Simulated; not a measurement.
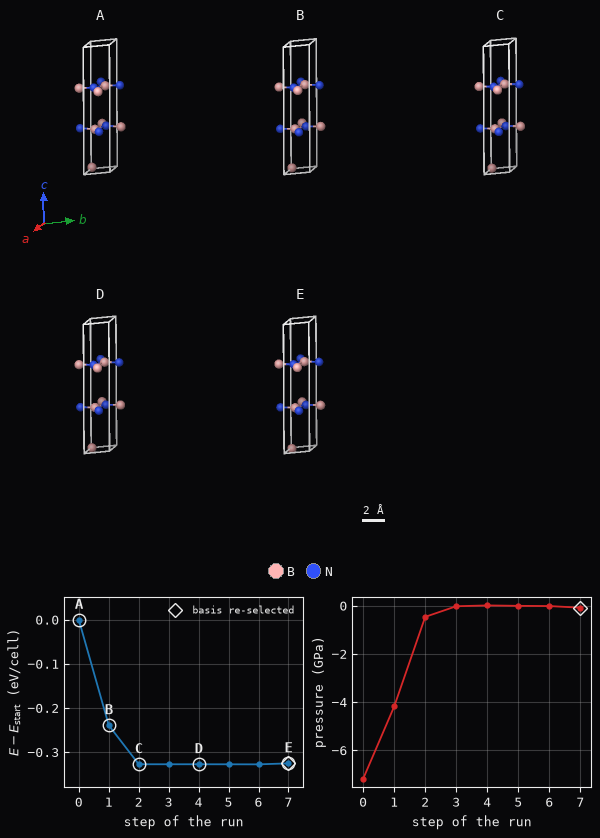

Frames of a relaxation of crystalline B$_{3}$N$_{2}$ (built on the A-type sesquioxide_164 type) (coarse preliminary run), marked on the history of the run. The picture is a ball-and-stick view of the cell of the calculation, seen slightly off an axis.

These are results of DFT PBE, scalar-relativistic, plane waves, PAW, not measurements. (plane-wave cutoff 420 eV; k-point mesh 12 × 12 × 2; occupations gaussian; smearing width 0.1 eV; no spin polarisation; cell and atoms relaxed; force threshold 0.015 eV/Å; at most 120 steps)

Describe the path.

Answer. After 6 accepted moves (7 points after the start) the energy has fallen by 0.325 eV per cell of the calculation. The largest force component goes from 2.1 to 0.0011 eV/Å. The pressure goes from −7.18 to −0.08 GPa. At 1 point the geometry stayed and the basis and grid were re-selected for the new cell (energy shift of 2.2 meV per cell of the calculation at most each time). The atom that moves furthest relative to the cell is a B atom (0.22 Å along [2 0 −1]). Largest moves by element: B 0.22 Å, N 0.12 Å. The drawn cell changes as follows: a 2.513 → 2.473 Å (−1.6 %), b 2.532 → 2.473 Å (−2.3 %), c 12.332 → 12.489 Å (+1.3 %), β 89.1° → 89.2°; the volume changes by −2.6 %. Near-neighbour distances that change, for instance: B–N 1.520 → 1.428 Å, B–N 1.438 → 1.428 Å. Bond angles that change, for instance: N–B–N 124.8° → 120.0°, B–N–B 124.8° → 120.0°, N–B–N 117.1° → 120.0°. The space group stays P1 (No. 1). Energy changes below include the shifts from bases selected anew. From step 0 to 1: a B atom moves most (0.10 Å), volume −1.6 %, energy −0.239 eV per cell of the calculation. From step 1 to 2: an N atom moves most (0.04 Å), volume −1.4 %, energy −88.3 meV per cell of the calculation. From step 2 to 4: a B atom moves most (0.06 Å), volume +0.5 %, energy 0.0 meV per cell of the calculation. From step 4 to 7: a B atom moves most (0.07 Å), energy +2.0 meV per cell of the calculation.

The PBE cell relaxation behind this (5 atoms in its input) took 2.6 min on one thread of Arm Neoverse V1, with a peak memory of 0.46 GiB. Command: `dft run input.yaml --threads 1 --pin off --max-ram 2560MiB --backend cpu --events-out ev --progress --plain --runs-dir out`. The host was shared with other jobs. The program was a development build.
